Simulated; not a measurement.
Geometry relaxation, with input and output: C$_{2}$H$_{4}$F$_{2}$Si

- system: C$_{2}$H$_{4}$F$_{2}$Si, SMILES FC1(F)C[SiH2]1
- method: RKS wB97M-V/def2-SVP

Figures and captions count atoms from 1; the log counts them from 0 in places.

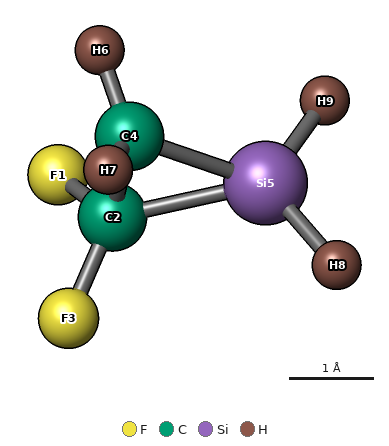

Figure 1. The input geometry (ball-and-stick view, seen at a tilt; atoms are numbered from 1 in the order of the input). Bond lengths as drawn: C–C 1.52 Å, C–F 1.36 Å, C–H 1.10 Å, C–Si 1.90 to 1.91 Å and H–Si 1.49 Å.

**Input**
```yaml
crystal:
  periodic: [false, false, false]
  atoms:
    - { symbol: F, position_ang: [1.983915, -0.504798, 0.166652] }
    - { symbol: C, position_ang: [0.716931, -0.510009, -0.331684] }
    - { symbol: F, position_ang: [0.671519, -1.284008, -1.451087] }
    - { symbol: C, position_ang: [0.04226, 0.844091, -0.436533] }
    - { symbol: Si, position_ang: [-0.796248, -0.332784, 0.808983] }
    - { symbol: H, position_ang: [0.627891, 1.696635, -0.049072] }
    - { symbol: H, position_ang: [-0.462042, 1.048263, -1.397817] }
    - { symbol: H, position_ang: [-2.097598, -0.948949, 0.410069] }
    - { symbol: H, position_ang: [-0.597928, -0.05464, 2.263489] }
basis:
  gaussian: { orbitals: def2-SVP }
hamiltonian:
  xc: { name: wB97M-V }
output:
  forces: true
relax:
  f_tol: 0.003
  max_steps: 120
```

Run on 1 thread of Intel Xeon @ 2.50GHz (Skylake/Cascade Lake), 189 GiB of memory available, shared host.

Launched with:
```bash
dft run input.yaml --threads 1 --pin off --max-ram 2560MiB --backend cpu --events-out ev --progress --plain --runs-dir out
```

**Log**
```
The last accepted step is kept in [file] (removed where the run ends without a failure and the disk answers)
Engine: dft, x86_64-unknown-linux-gnu
Functional definition: wB97M-V
  parameter omega = 0.3/bohr
  parameter cx = 0.15
  parameter cx01 = 1.007
  parameter cx10 = 0.259
  parameter css00 = 0.443
  parameter css04 = -1.437
  parameter css10 = -4.535
  parameter css20 = -3.390
  parameter css43 = 4.278
  parameter cos00 = 1.000
  parameter cos10 = 1.358
  parameter cos20 = 2.924
  parameter cos21 = -8.812
  parameter cos60 = -1.390
  parameter cos61 = 9.142
  parameter b = 6.0
  parameter c = 0.01
  gx(w, u) = 1 - cx + cx01*u + cx10*w
  gss(w, u) = css00 + css04*u^4 + css10*w + css20*w^2 + css43*w^4*u^3
  gos(w, u) = cos00 + cos10*w + (cos20 + cos21*u)*w^2 + (cos60 + cos61*u)*w^6
  exchange = spin_sum(e_x_unif_sr(omega)*gx(b97_w, b97_u_x)) + cx*exact_x_sr(omega) + exact_x_lr(omega)
  correlation = spin_sum(e_c_pw_mod_same_spin*gss(b97_w, b97_u_same))
      + integral(e_c_pw_mod_opposite_spin*gos(b97_w_opposite, b97_u_opposite)) + vv10(b, c)
999 factors; integrals over basis functions are off by at most 4.4e-4 eV
323 factors; integrals over basis functions are off by at most 4.0e-7 eV
mean field evaluation 1: about -15434.5174 eV, gradient 3.8e1 eV
mean field evaluation 2: about -15435.5907 eV, gradient 3.2e1 eV
mean field evaluation 4: about -15437.5052 eV, gradient 1.6e0 eV
mean field evaluation 8: about -15437.5284 eV, gradient 5.4e-2 eV
mean field evaluation 16: about -15437.5285 eV, gradient 3.7e-5 eV
mean field -15437.52845020 eV, -567.3187066121 hartree, gradient 3.7e-5 eV, S^2 0.000000; 0 other end points of the search recorded, 0 dependent functions left out
the calculation of the forces begins
reference -15437.52848426 eV, -567.3187078641 hartree; 24, 24 occupied and 70, 70 virtual orbitals, 999 factors
relax step   1: F+E_penalty+E_count = -15437.52845020 eV  Δ(F+E_penalty+E_count) = +0.000e0 eV  max|allowed force component| = 4.462e-1 eV/Å  Δτ_max = 0.0000 Å  (27 SCF iters, accepted)
these checks for a lower state are left out or cut short: starts, cluster_reference, orbital_swaps, neighbouring_geometries, increment
999 factors; integrals over basis functions are off by at most 4.1e-4 eV
323 factors; integrals over basis functions are off by at most 3.9e-7 eV
mean field -15437.55216438 eV, -567.3195780921 hartree, gradient 8.1e-5 eV, S^2 0.000000; 0 other end points of the search recorded, 0 dependent functions left out
the calculation of the forces begins
reference -15437.55219837 eV, -567.3195793413 hartree; 24, 24 occupied and 70, 70 virtual orbitals, 999 factors
relax step   2: F+E_penalty+E_count = -15437.55216438 eV  Δ(F+E_penalty+E_count) = -2.371e-2 eV  max|allowed force component| = 1.908e-1 eV/Å  Δτ_max = 0.0206 Å  (28 SCF iters, accepted)
these checks for a lower state are left out or cut short: starts, cluster_reference, orbital_swaps, neighbouring_geometries, increment
999 factors; integrals over basis functions are off by at most 4.0e-4 eV
323 factors; integrals over basis functions are off by at most 3.9e-7 eV
mean field -15437.55558803 eV, -567.3197039090 hartree, gradient 8.0e-5 eV, S^2 0.000000; 0 other end points of the search recorded, 0 dependent functions left out
the calculation of the forces begins
reference -15437.55562196 eV, -567.3197051562 hartree; 24, 24 occupied and 70, 70 virtual orbitals, 999 factors
relax step   3: F+E_penalty+E_count = -15437.55558803 eV  Δ(F+E_penalty+E_count) = -3.424e-3 eV  max|allowed force component| = 4.854e-2 eV/Å  Δτ_max = 0.0124 Å  (28 SCF iters, accepted)
these checks for a lower state are left out or cut short: starts, cluster_reference, orbital_swaps, neighbouring_geometries, increment
999 factors; integrals over basis functions are off by at most 4.0e-4 eV
323 factors; integrals over basis functions are off by at most 3.9e-7 eV
mean field evaluation 32: about -15437.5557 eV, gradient 1.1e-5 eV
mean field -15437.55567368 eV, -567.3197070567 hartree, gradient 1.1e-5 eV, S^2 0.000000; 0 other end points of the search recorded, 0 dependent functions left out
the calculation of the forces begins
reference -15437.55570762 eV, -567.3197083041 hartree; 24, 24 occupied and 70, 70 virtual orbitals, 999 factors
relax step   4: F+E_penalty+E_count = -15437.55567368 eV  Δ(F+E_penalty+E_count) = -8.565e-5 eV  max|allowed force component| = 1.263e-2 eV/Å  Δτ_max = 0.0024 Å  (25 SCF iters, accepted)
these checks for a lower state are left out or cut short: starts, cluster_reference, orbital_swaps, neighbouring_geometries, increment
999 factors; integrals over basis functions are off by at most 4.0e-4 eV
323 factors; integrals over basis functions are off by at most 3.9e-7 eV
mean field -15437.55568375 eV, -567.3197074268 hartree, gradient 2.2e-5 eV, S^2 0.000000; 0 other end points of the search recorded, 0 dependent functions left out
the calculation of the forces begins
reference -15437.55571770 eV, -567.3197086743 hartree; 24, 24 occupied and 70, 70 virtual orbitals, 999 factors
relax step   5: F+E_penalty+E_count = -15437.55568375 eV  Δ(F+E_penalty+E_count) = -1.007e-5 eV  max|allowed force component| = 4.823e-3 eV/Å  Δτ_max = 0.0005 Å  (21 SCF iters, accepted)
these checks for a lower state are left out or cut short: starts, cluster_reference, orbital_swaps, neighbouring_geometries, increment
999 factors; integrals over basis functions are off by at most 4.0e-4 eV
323 factors; integrals over basis functions are off by at most 3.9e-7 eV
mean field -15437.55568501 eV, -567.3197074731 hartree, gradient 2.7e-5 eV, S^2 0.000000; 0 other end points of the search recorded, 0 dependent functions left out
the calculation of the forces begins
reference -15437.55571896 eV, -567.3197087206 hartree; 24, 24 occupied and 70, 70 virtual orbitals, 999 factors
relax step   6: F+E_penalty+E_count = -15437.55568501 eV  Δ(F+E_penalty+E_count) = -1.259e-6 eV  max|allowed force component| = 2.073e-3 eV/Å  Δτ_max = 0.0003 Å  (20 SCF iters, accepted)
```

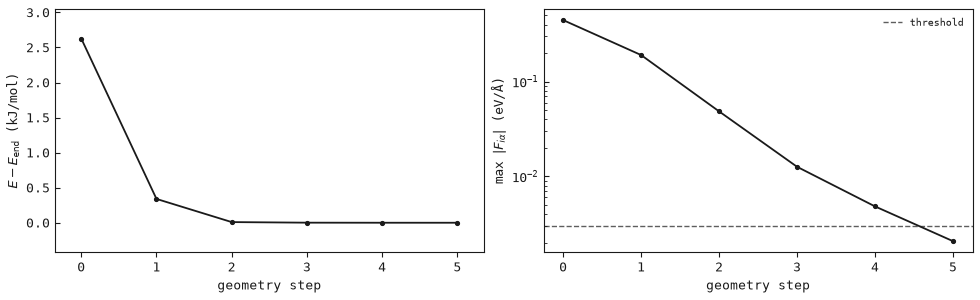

Figure 2. Progress of the relaxation, step by step (the first geometry is step 0 here and step 1 in the log).

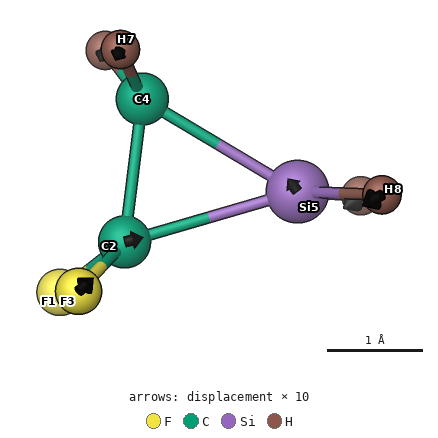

Figure 3. The starting structure with the displacements as black arrows, magnified 10 times (ball-and-stick view, seen at a tilt). The two geometries are laid on each other by the best rigid fit. Over 5 geometry steps the energy falls by 2.63 kJ/mol. Largest force component: 0.45 eV/Å at the start, 0.0021 eV/Å at the end. H9 moves most after the best rigid fit: 0.030 Å. By element the largest moves are H 0.030 Å, F 0.025 Å, C 0.021 Å, Si 0.018 Å. Among the contacts that change: C2–Si5 1.903 → 1.876 Å, C4–Si5 1.908 → 1.886 Å, Si5–H8 1.494 → 1.475 Å, C2–F3 1.362 → 1.352 Å. (Atoms are counted from 1 in the order of the input.)

```
999 factors; integrals over basis functions are off by at most 4.0e-4 eV
323 factors; integrals over basis functions are off by at most 3.9e-7 eV
mean field -15437.55568501 eV, -567.3197074731 hartree, gradient 2.7e-5 eV, S^2 0.000000; 1 other end points of the search recorded, 0 dependent functions left out
the calculation of the forces begins
reference -15437.55571896 eV, -567.3197087206 hartree; 24, 24 occupied and 70, 70 virtual orbitals, 999 factors
Total energy: -15437.55571896 eV, -567.3197087206 hartree
Atom 0 at     1.960615    -0.497279     0.170150 Å, force    -0.000484     0.000080    -0.000320 eV/Å
Atom 1 at     0.700494    -0.508886    -0.318742 Å, force    -0.000556    -0.000295     0.002073 eV/Å
Atom 2 at     0.659656    -1.270132    -1.434916 Å, force     0.000561    -0.000116    -0.001169 eV/Å
Atom 3 at     0.036088     0.844452    -0.432061 Å, force     0.000337    -0.000112    -0.000684 eV/Å
Atom 4 at    -0.793709    -0.317921     0.799554 Å, force     0.000390     0.000065    -0.000207 eV/Å
Atom 5 at     0.632302     1.683674    -0.057114 Å, force    -0.000082     0.000034    -0.000233 eV/Å
Atom 6 at    -0.449985     1.040496    -1.394175 Å, force    -0.000179     0.000226     0.000619 eV/Å
Atom 7 at    -2.068700    -0.950602     0.410884 Å, force    -0.000051    -0.000015    -0.000014 eV/Å
Atom 8 at    -0.588061    -0.070000     2.239419 Å, force     0.000065     0.000133    -0.000066 eV/Å
Dipole moment:    -0.386242     0.220700     0.206726 e Å
```

**Trajectory as extended XYZ (Å, eV, eV/Å), 6 frames, from step=1 to step=6**
```
9
Properties=species:S:1:pos:R:3:forces:R:3 step=1 energy=-15437.52845
F     1.9839   -0.5048    0.1667   -0.4462   0.0220  -0.2296
C     0.7169   -0.5100   -0.3317   -0.0950  -0.1171   0.1367
F     0.6715   -1.2840   -1.4511    0.0516   0.3248   0.3897
C     0.0423    0.8441   -0.4365   -0.0454  -0.0521   0.0507
Si   -0.7962   -0.3328    0.8090    0.1986   0.1336  -0.2288
H     0.6279    1.6966   -0.0491   -0.1219  -0.2506  -0.1214
H    -0.4620    1.0483   -1.3978    0.1676  -0.0744   0.2440
H    -2.0976   -0.9489    0.4101    0.3210   0.1127   0.0974
H    -0.5979   -0.0546    2.2635   -0.0302  -0.0989  -0.3387
9
Properties=species:S:1:pos:R:3:forces:R:3 step=2 energy=-15437.55216
F     1.9675   -0.4962    0.1677   -0.1539  -0.0118  -0.0602
C     0.7040   -0.5085   -0.3216   -0.0365  -0.0250   0.0375
F     0.6627   -1.2708   -1.4412    0.0111   0.0852   0.1426
C     0.0388    0.8446   -0.4343   -0.0577  -0.0576   0.0754
Si   -0.7989   -0.3227    0.8061    0.1861   0.0852  -0.1908
H     0.6351    1.6862   -0.0579   -0.0437  -0.0646  -0.0232
H    -0.4492    1.0419   -1.3979    0.0336  -0.0194   0.0720
H    -2.0785   -0.9527    0.4133    0.0709   0.0282   0.0234
H    -0.5928   -0.0680    2.2487   -0.0099  -0.0203  -0.0766
9
Properties=species:S:1:pos:R:3:forces:R:3 step=3 energy=-15437.55559
F     1.9601   -0.4988    0.1711    0.0062   0.0125  -0.0074
C     0.7006   -0.5077   -0.3193   -0.0004  -0.0485   0.0214
F     0.6588   -1.2716   -1.4337    0.0038   0.0118  -0.0100
C     0.0365    0.8444   -0.4323   -0.0067   0.0202  -0.0038
Si   -0.7932   -0.3178    0.7991    0.0019  -0.0017  -0.0006
H     0.6308    1.6840   -0.0558    0.0068   0.0055  -0.0031
H    -0.4513    1.0409   -1.3932    0.0017   0.0031  -0.0085
H    -2.0671   -0.9504    0.4092   -0.0119  -0.0044  -0.0001
H    -0.5865   -0.0691    2.2380   -0.0015   0.0016   0.0122
9
Properties=species:S:1:pos:R:3:forces:R:3 step=4 energy=-15437.55567
F     1.9607   -0.4970    0.1698    0.0012  -0.0023   0.0032
C     0.7004   -0.5089   -0.3186    0.0101  -0.0082  -0.0062
F     0.6595   -1.2697   -1.4351   -0.0007  -0.0036   0.0005
C     0.0365    0.8439   -0.4321   -0.0126   0.0109   0.0056
Si   -0.7937   -0.3183    0.7998    0.0015   0.0055  -0.0036
H     0.6322    1.6832   -0.0566    0.0015   0.0008  -0.0009
H    -0.4501    1.0402   -1.3939    0.0007   0.0003  -0.0016
H    -2.0687   -0.9504    0.4104   -0.0011  -0.0017   0.0013
H    -0.5880   -0.0692    2.2393   -0.0006  -0.0016   0.0017
9
Properties=species:S:1:pos:R:3:forces:R:3 step=5 energy=-15437.55568
F     1.9606   -0.4973    0.1700   -0.0003  -0.0001   0.0005
C     0.7005   -0.5088   -0.3187    0.0023  -0.0048  -0.0012
F     0.6595   -1.2700   -1.4349    0.0002  -0.0001   0.0006
C     0.0362    0.8443   -0.4321   -0.0043   0.0028   0.0028
Si   -0.7938   -0.3180    0.7996    0.0021   0.0021  -0.0025
H     0.6323    1.6835   -0.0569    0.0003   0.0004  -0.0005
H    -0.4500    1.0405   -1.3941    0.0002   0.0002  -0.0004
H    -2.0687   -0.9507    0.4107   -0.0001  -0.0001   0.0005
H    -0.5880   -0.0697    2.2394   -0.0003  -0.0004   0.0001
9
Properties=species:S:1:pos:R:3:forces:R:3 step=6 energy=-15437.55568
F     1.9606   -0.4973    0.1701   -0.0005   0.0001  -0.0003
C     0.7005   -0.5089   -0.3187   -0.0006  -0.0003   0.0021
F     0.6597   -1.2701   -1.4349    0.0006  -0.0001  -0.0012
C     0.0361    0.8445   -0.4321    0.0003  -0.0001  -0.0007
Si   -0.7937   -0.3179    0.7996    0.0004   0.0001  -0.0002
H     0.6323    1.6837   -0.0571   -0.0001   0.0000  -0.0002
H    -0.4500    1.0405   -1.3942   -0.0002   0.0002   0.0006
H    -2.0687   -0.9506    0.4109   -0.0001   0.0000   0.0000
H    -0.5881   -0.0700    2.2394    0.0001   0.0001  -0.0001
```

**Results in brief**

```json
{"quantity": "outcome", "value": "converged"}
{"quantity": "total energy", "value": "−15437.5557 eV"}
{"quantity": "mean-field energy", "value": "−15437.5557 eV"}
{"quantity": "largest force (length of the vector) at the end", "value": "0.002 eV/Å"}
{"quantity": "wall time", "value": "3.3 min"}
{"quantity": "peak memory", "value": "0.3 GiB"}
```
